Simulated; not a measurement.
H$_{6}$O$_{2}$SSi$_{2}$ (SMILES O[SiH2]O[SiH2]S)

```xyz
11

O    -0.7264    1.7151    0.9721
Si   -1.3926    0.1850    0.9249
O    -0.7676   -0.6960   -0.3781
Si    0.7774   -1.0716   -0.8816
S     2.1632    0.5682   -0.5008
H     0.2523    1.7032    0.9165
H    -1.1063   -0.6077    2.1720
H    -2.8586    0.3538    0.7032
H     0.7251   -1.3729   -2.3462
H     1.3634   -2.2073   -0.0948
H     1.6352    1.3733   -1.4666
```

The calculation used an electronic-structure code, RKS PBE/def2-SVP.

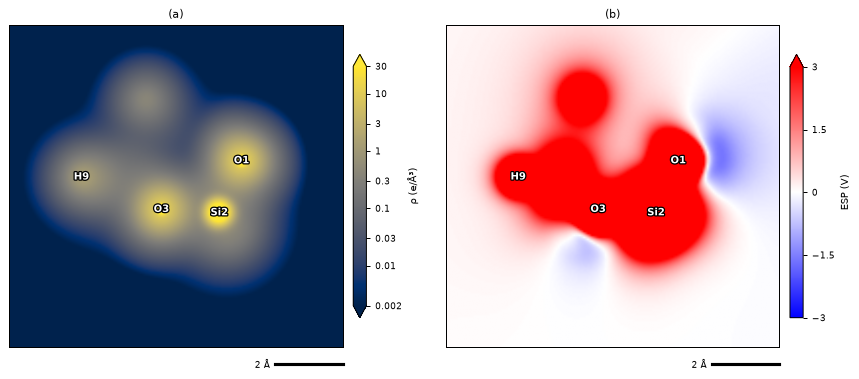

Figure 1. (a) electron density; (b) molecular electrostatic potential on the plane of atoms O1, Si2 and O3.

Q: Describe what can be read from this map.

A: The plane passes through O, Si and H nuclei. Si–O (1.67 Å): ρ at the midpoint is about 1.1 e/Å³. In this plane, outside the dense part of the molecule, the potential is most negative (−1.6 V) near O1.

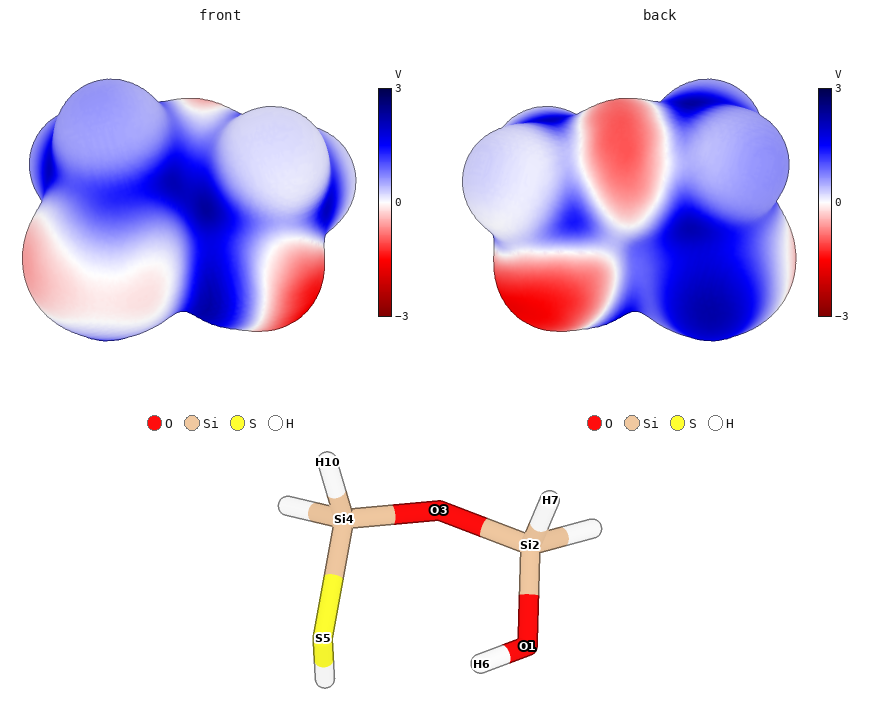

Figure 2. The electrostatic potential painted on the density surface at 0.004 e/bohr³, seen from the front and from behind; red is negative and blue positive. The bare structure is drawn below in the same view.

Q: Which sites attract a positive test charge, and which a negative one?

A: A positive charge is drawn to the negative regions and a negative charge to the positive ones. The most negative region (about −1.6 V) lies over O1, the most positive (about +2.2 V) over Si2, Si4, H6 and H11. O1 is a likely acceptor of a hydrogen bond.

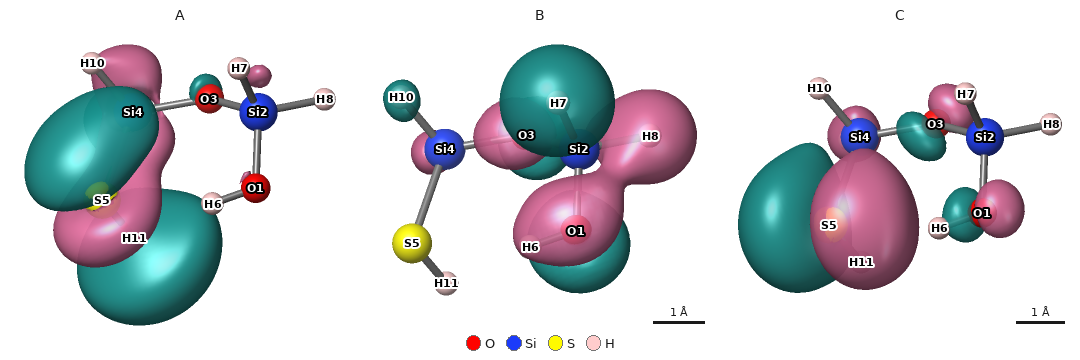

Figure 3. Three frontier orbitals at ±0.08 Å⁻³ᐟ² (teal and pink are the two phases), in no order.

Q: Order the three orbitals by energy and name them.

A: B is the HOMO−1 (−7.01 eV). It lies mainly on O1 (about 40 %), H7 (about 15 %), Si2 (about 15 %), O3 (about 10 %) and H8 (about 10 %). C is the HOMO (−6.70 eV). Its weight (Hirshfeld) is mainly on S5 (about 75 %); largely a lone pair of S5. A is the LUMO (−0.53 eV). Its weight (Hirshfeld) is mainly on S5 (about 40 %), H11 (about 35 %) and Si4 (about 15 %).

Q: What is the HOMO–LUMO gap?

A: 6.17 eV between the orbital energies.

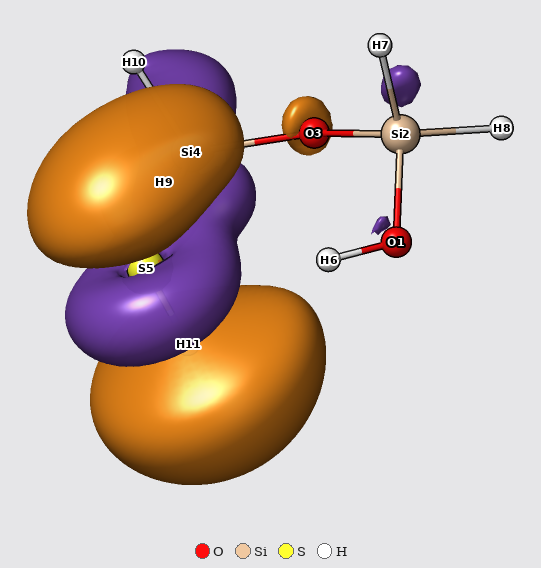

Figure 4. The LUMO at ±0.08 Å⁻³ᐟ² (orange and purple are the two phases), seen at a tilt.

Q: Where does this orbital lie, and at what energy?

A: By Hirshfeld shares it lies mainly on S5 (about 40 %), H11 (about 35 %) and Si4 (about 15 %). Its energy is −0.53 eV.

Timing: the PBE/def2-SVP relaxation behind this (11 atoms in its input) took 57 s (wall time) on 2 threads of Arm Neoverse V1, with a peak memory of 0.15 GiB. Command: `dft run input.yaml --threads 2 --pin off --max-ram 3072MiB --backend cpu --events-out ev --progress --plain --runs-dir out`. The host was shared, and the program was a development build.
